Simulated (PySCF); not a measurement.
# C5H5FO2: NMR shifts and electronic excitations

Wanted: the NMR shifts and electronic excitations of C5H5FO2 (`COc1coc(F)c1`), by calculation.

Computed with PySCF 2.14.0, with density-fitted response routines of our own, on a single molecule in the gas phase. Atoms are numbered from 0 throughout.

## Step 1: The starting structure

13 atoms, charge 0, multiplicity 1; geometry from: GFN2-xTB, normal-mode sample at 1000 K. It lies 2.56 eV above the xTB minimum.

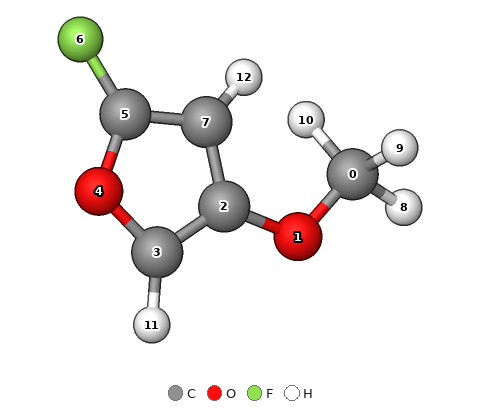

The starting geometry (carbon grey, oxygen red, fluorine green, hydrogen white), atoms numbered.

## Step 2: NMR shieldings: PBE0/pcSseg-1

The job: settings as JSON, then the geometry in Å.

```
{"job": {"kind": "nmr", "xc": "PBE0", "basis": "pcSseg-1"}, "charge": 0, "multiplicity": 1}
C      1.941961     0.424967    -0.044726
O      1.306898    -0.693505     0.434769
C     -0.101245    -0.515023     0.622976
C     -0.999896    -1.455594     1.008572
O     -2.216751    -0.826329     0.781630
C     -2.033619     0.327307     0.064927
F     -3.034988     1.168666    -0.425834
C     -0.711051     0.586940     0.060749
H      3.095189     0.024721    -0.477590
H      2.240874     1.290698     0.775821
H      1.194878     0.813563    -0.997406
H     -0.743361    -2.547217     1.318234
H     -0.177193     1.296417    -0.598481
```

Method: GIAO PBE0/pcSseg-1 NMR shielding, non-relativistic, gas phase.

The log of the run:

```text
coarse grid: 11792 points
cycle   1  E = -442.9599403492  dE =  1.379e+00  |g| = 7.677e-01  |ddm| = 3.367e+00
cycle   2  E = -442.8204351457  dE =  1.395e-01  |g| = 1.177e+00  |ddm| = 1.369e+00
cycle   3  E = -443.0679173448  dE = -2.475e-01  |g| = 1.073e-01  |ddm| = 9.105e-01
cycle   4  E = -443.0699186301  dE = -2.001e-03  |g| = 5.490e-02  |ddm| = 1.379e-01
cycle   5  E = -443.0706028210  dE = -6.842e-04  |g| = 1.249e-02  |ddm| = 5.210e-02
cycle   6  E = -443.0706310678  dE = -2.825e-05  |g| = 4.891e-03  |ddm| = 1.136e-02
cycle   7  E = -443.0706360278  dE = -4.960e-06  |g| = 1.200e-03  |ddm| = 3.868e-03
final grid: 116920 points
cycle   8  E = -443.1467080848  dE = -1.173e-05  |g| = 1.526e-02  |ddm| = 2.672e-02
cycle   9  E = -443.1466335085  dE =  7.458e-05  |g| = 2.561e-02  |ddm| = 2.564e-02
cycle  10  E = -443.1467480369  dE = -1.145e-04  |g| = 1.192e-03  |ddm| = 1.673e-02
cycle  11  E = -443.1467483443  dE = -3.074e-07  |g| = 4.432e-04  |ddm| = 1.293e-03
cycle  12  E = -443.1467483830  dE = -3.864e-08  |g| = 1.258e-04  |ddm| = 4.116e-04
cycle  13  E = -443.1467483861  dE = -3.184e-09  |g| = 3.277e-05  |ddm| = 1.129e-04
cycle  14  E = -443.1467483863  dE = -1.897e-10  |g| = 1.256e-05  |ddm| = 2.948e-05
converged SCF energy = -443.1467483863

GIAO shielding tensors (ppm)
atom      isotropic    diamagn.    paramagn.     s11        s22        s33       span
  0 C       98.186     247.063    -148.878     76.031     86.456    132.071     56.040
  1 O      230.358     396.974    -166.616    133.408    262.385    295.281    161.873
  2 C       20.189     256.920    -236.731    -44.780     18.564     86.784    131.564
  3 C       56.712     256.765    -200.054    -10.591     73.098    107.628    118.219
  4 O       41.518     396.185    -354.667   -104.801     61.752    167.601    272.402
  5 C        8.732     258.886    -250.154    -67.480     34.751     58.925    126.406
  6 F      246.065     471.886    -225.821    130.599    271.160    336.436    205.837
  7 C       97.750     261.229    -163.479     35.444     81.945    175.862    140.418
  8 H       23.510      23.939      -0.429     19.857     22.321     28.350      8.492
  9 H       24.692      26.049      -1.357     22.081     22.190     29.805      7.724
 10 H       23.139      27.187      -4.047     18.245     24.222     26.951      8.706
 11 H       22.050      27.169      -5.119     19.194     22.544     24.413      5.218
 12 H       23.503      31.793      -8.290     18.064     22.859     29.586     11.523
```

Run time: 11 s. Hardware: 1 thread, shared host.

The references, computed at this level on geometries of the same kind, shield at (ppm): ¹H TMS 31.72, ¹³C TMS 186.9, ¹⁹F CFCl3 170.9, ¹⁷O H2O 336.1. Their shielding less the atom's gives the shift. The references are single molecules in the gas phase, so shifts against H2O, NH3 or PH3 are not on the usual liquid scales. Each atom is listed at this fixed geometry, with no averaging over motion; a spectrum would average atoms that exchange fast.

```
atoms                                         environment  σ (ppm)  δ (ppm)
   C5                    aromatic carbon bearing fluorine      8.7    178.2
   C2                      aromatic carbon bearing oxygen     20.2    166.7
   C3                 aromatic CH next to the ring oxygen     56.7    130.2
   C7                                         aromatic CH     97.8     89.2
   C0                           methyl carbon bonded to O     98.2     88.7
  H11  hydrogen on an aromatic CH next to the ring oxygen    22.05     9.67
  H10             hydrogen on a methyl carbon bonded to O    23.14     8.58
  H12                          hydrogen on an aromatic CH    23.50     8.21
   H8             hydrogen on a methyl carbon bonded to O    23.51     8.21
   H9             hydrogen on a methyl carbon bonded to O    24.69     7.02
   O4                                aromatic ring oxygen     41.5    294.6
   O1                                        ether oxygen    230.4    105.7
   F6                                       aryl fluorine    246.1    -75.1
```

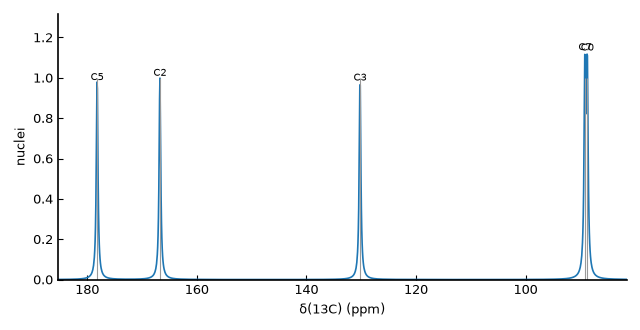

¹³C lines at the computed shifts, without couplings. Lines are broadened to a width of 0.36 ppm (Lorentzian).

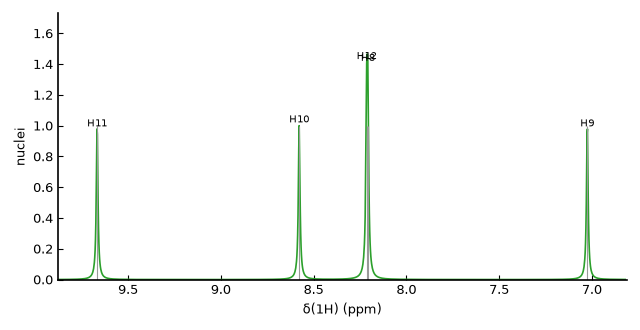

¹H lines at the computed shifts, without couplings. Lines are broadened to a width of 0.01 ppm (Lorentzian).

Charges from the same density, by scheme (e):

```
atoms  Mulliken    IAO  Hirshfeld  ESP fit
   C0     -0.16  -0.11      -0.01    -0.30
   O1     -0.46  -0.33      -0.13    -0.23
   C2      0.12   0.15       0.03     0.30
   C3      0.16  -0.04      -0.01    -0.28
   O4     -0.41  -0.25      -0.08    -0.15
   C5      0.57   0.44       0.16     0.43
   F6     -0.27  -0.24      -0.08    -0.17
   C7     -0.28  -0.28      -0.12    -0.43
```

Mulliken charges:

C0 -0.16; O1 -0.46; C2 0.12; C3 0.16; O4 -0.41; C5 0.57; F6 -0.27; C7 -0.28; H8 0.15; H9 0.14; H10 0.13; H11 0.18; H12 0.13

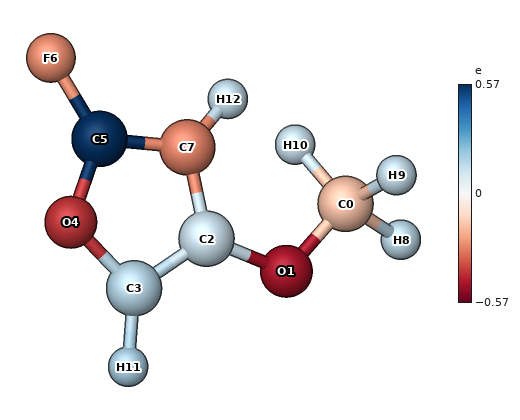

Mulliken charges, as colours on the atoms.

Mayer bond orders: C0–O1 0.95, O1–C2 0.94, C2–C3 1.57, C3–O4 0.96, O4–C5 1.10, C5–F6 0.99, C5–C7 1.57, C7–C2 1.23.

Ring of atoms C2, C3, O4, C5, C7: NICS(0) -13.2, NICS(1) -8.8, NICS(1)zz -21.6 ppm.

## Step 3: TDDFT and polarisability: B3LYP/def2-SVPD

Same as in step 2 but for these lines:

```diff
@@ -1,2 +1,2 @@
-{"job": {"kind": "nmr", "xc": "PBE0", "basis": "pcSseg-1"}, "charge": 0, "multiplicity": 1}
+{"job": {"kind": "uv", "xc": "B3LYP", "basis": "def2-SVPD", "nstates": 5, "ntriplets": 2}, "charge": 0, "multiplicity": 1}
 C      1.941961     0.424967    -0.044726
```

Level: TDDFT B3LYP/def2-SVPD, vertical, gas phase, core orbitals frozen in the response.

The log of the run:

```text
coarse grid: 11792 points
cycle   1  E = -443.1650771598  dE =  1.282e+00  |g| = 7.897e-01  |ddm| = 6.113e+00
cycle   2  E = -442.9522515406  dE =  2.128e-01  |g| = 1.324e+00  |ddm| = 2.472e+00
cycle   3  E = -443.2827274037  dE = -3.305e-01  |g| = 1.287e-01  |ddm| = 1.667e+00
cycle   4  E = -443.2858058438  dE = -3.078e-03  |g| = 6.340e-02  |ddm| = 3.367e-01
cycle   5  E = -443.2867305920  dE = -9.247e-04  |g| = 1.504e-02  |ddm| = 1.210e-01
cycle   6  E = -443.2867730474  dE = -4.246e-05  |g| = 6.081e-03  |ddm| = 3.436e-02
cycle   7  E = -443.2867812122  dE = -8.165e-06  |g| = 1.596e-03  |ddm| = 1.058e-02
final grid: 116920 points
cycle   8  E = -443.3735747100  dE = -3.037e-05  |g| = 8.428e-03  |ddm| = 1.349e-01
cycle   9  E = -443.3735435820  dE =  3.113e-05  |g| = 1.519e-02  |ddm| = 2.541e-02
cycle  10  E = -443.3735884040  dE = -4.482e-05  |g| = 5.302e-04  |ddm| = 1.689e-02
cycle  11  E = -443.3735884455  dE = -4.148e-08  |g| = 3.375e-04  |ddm| = 1.183e-03
cycle  12  E = -443.3735884713  dE = -2.578e-08  |g| = 6.587e-05  |ddm| = 5.985e-04
cycle  13  E = -443.3735884720  dE = -7.294e-10  |g| = 3.481e-05  |ddm| = 1.405e-04
cycle  14  E = -443.3735884723  dE = -2.609e-10  |g| = 5.207e-06  |ddm| = 4.827e-05
converged SCF energy = -443.3735884723

Static polarisability (au): isotropic 72.111, principal 49.491 76.482 90.361

Singlet excitations
state   eV       nm        f      main configurations
  1   5.4100    229.2   0.08848   H->L 0.89
  2   5.5420    223.7   0.00279   H->L+1 0.91
  3   5.9123    209.7   0.02039   H->L+2 0.86
  4   6.2999    196.8   0.04217   H-1->L 0.60, H->L+3 0.22
  5   6.5381    189.6   0.03768   H->L+3 0.56, H->L+4 0.26, H-1->L 0.11

Triplet excitations (Tamm-Dancoff, eV): 3.5795 5.0009
```

Wall time 15 s (1 thread, shared host).

Frontier orbitals and where they lie:

```
orbital     eV                      atoms
 HOMO−3  -9.30  C0 22 %, C2 17 %, O1 16 %
 HOMO−2  -9.00  O1 31 %, C0 26 %, H8 11 %
 HOMO−1  -7.81  C7 29 %, O1 21 %, C5 13 %
   HOMO  -6.56  C3 31 %, O1 15 %, C5 14 %
   LUMO  -0.78  C5 25 %, C3 17 %, O4 16 %
 LUMO+1  -0.06  C5 24 %, F6 12 %, O4 12 %
 LUMO+2   0.18   C0 19 %, H9 10 %, C5 9 %
```

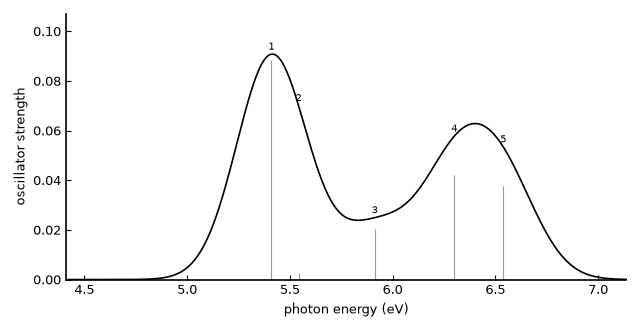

Absorption spectrum from the 5 singlet states computed; above the last one it falls off for lack of states. Lines are broadened to a width of 0.40 eV (Gaussian).

Ground-state properties from the same run:

```
           property  computed
  dipole moment (D)      1.47
polarisability (Å³)     10.69
 HOMO–LUMO gap (eV)      5.78
      −ε(HOMO) (eV)      6.56
```

## Step 4: Summary of results

```
                                quantity                                value
  ¹³C shifts against TMS (PBE0/pcSseg-1)  178.2, 166.7, 130.2, 89.2, 88.7 ppm
   ¹H shifts against TMS (PBE0/pcSseg-1)     9.67, 8.58, 8.21, 8.21, 7.02 ppm
  ¹⁷O shifts against H2O (PBE0/pcSseg-1)                     294.6, 105.7 ppm
¹⁹F shifts against CFCl3 (PBE0/pcSseg-1)                            -75.1 ppm
        lowest singlet (B3LYP/def2-SVPD)          5.41 eV (229 nm), f = 0.088
                          lowest triplet                              3.58 eV
```

Shifts at one fixed geometry are not the observed spectrum, which averages over the motion. At PBE0/pcSseg-1: The widest tensor belongs to O4: span 272 ppm, with a paramagnetic part of -355 ppm. NICS(1)zz of -22 ppm above the planar ring from C2 marks a diatropic (aromatic) ring current. The lowest singlet, at 5.41 eV, is HOMO→LUMO 0.89 and is bright. The lowest triplet lies 1.83 eV below the lowest singlet (triplets in Tamm-Dancoff, singlets in full TDDFT).
